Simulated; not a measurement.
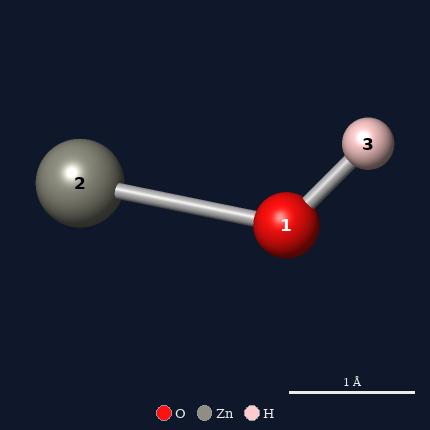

(Drawn from a calculation with the program.)

The view is orthographic, and the bar gives the scale. Charge 0, doublet. Geometry: atoms displaced at random (about 0.015 Å) from a stationary point of GFN2-xTB.

Give an XYZ file in the frame of the picture: x to the right, y up, z towards the viewer, origin at the mean of the atomic positions.

```xyz
3
HOZn
O    0.33  -0.33   0.21
Zn  -1.32   0.01  -0.61
H    0.99   0.32   0.41
```

The CCSD(T)/def2-TZVPP run behind this (3 atoms in its input) took 72 s on 4 threads (processor not recorded). The program was a development build.
